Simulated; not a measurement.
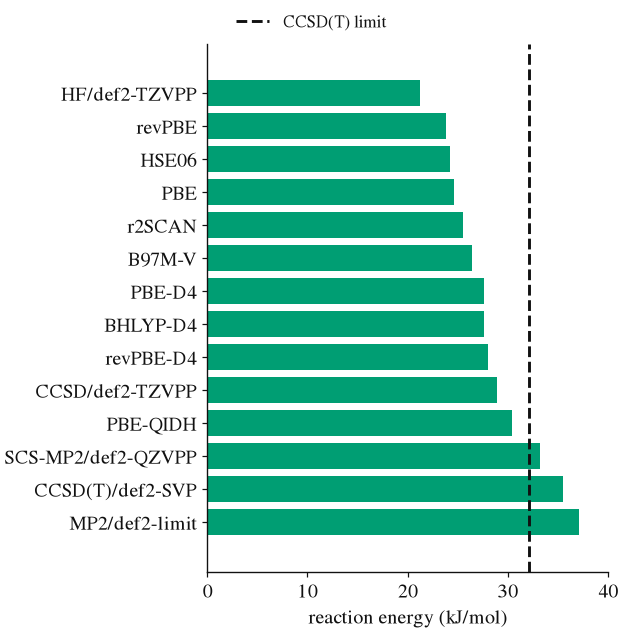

Electronic reaction energy of CH₃Cl₃OTi (C[O][Ti]([Cl])([Cl])[Cl]) + H₂O (O) → TiHOCl₃ ([OH][Ti]([Cl])([Cl])[Cl]) + CH₄O (CO) (SMILES in brackets) at several levels (functionals in def2-TZVPP unless a basis is named), isolated molecules at PBE0-D4 triple-zeta geometries, minima by their frequencies, no zero-point or thermal terms. The line is frozen-core CCSD(T) at the basis limit (MP2 extrapolated from triple and quadruple zeta, plus CCSD(T) less MP2 in a smaller set). PBE-QIDH holds a correlation term that converges slowly with the basis, so part of the distance to the limit is basis error. No dispersion term is added to revPBE, HSE06, PBE, r2SCAN and PBE-QIDH. The distance of CCSD/def2-TZVPP, SCS-MP2/def2-QZVPP and CCSD(T)/def2-SVP to the limit includes basis error.

### What do zero-point energy and temperature add?

Zero-point change 0.9 kJ/mol; at 298.15 K and 1 bar the CCSD(T) limit plus thermal terms gives an enthalpy of reaction of 30.8 and a free energy of 26.6 kJ/mol (harmonic PBE0-D4 modes, ideal gas).

### Give the values.

| level | kJ/mol | less CCSD(T) limit |
| --- | --- | --- |
| HF/def2-TZVPP | 21.3 | −10.8 |
| revPBE | 23.8 | −8.3 |
| HSE06 | 24.3 | −7.8 |
| PBE | 24.6 | −7.4 |
| r2SCAN | 25.5 | −6.6 |
| B97M-V | 26.4 | −5.7 |
| PBE-D4 | 27.6 | −4.5 |
| BHLYP-D4 | 27.6 | −4.4 |
| revPBE-D4 | 28.1 | −4.0 |
| CCSD/def2-TZVPP | 28.9 | −3.2 |
| PBE-QIDH | 30.4 | −1.7 |
| SCS-MP2/def2-QZVPP | 33.2 | 1.1 |
| CCSD(T)/def2-SVP | 35.5 | 3.4 |
| MP2/def2-limit | 37.1 | 5.0 |
| CCSD(T) limit | 32.1 | 0.0 |

Known limits of this run: no scalar relativity up to krypton; outer-core shells are correlated without core-valence functions, which makes the correlated values less sure.
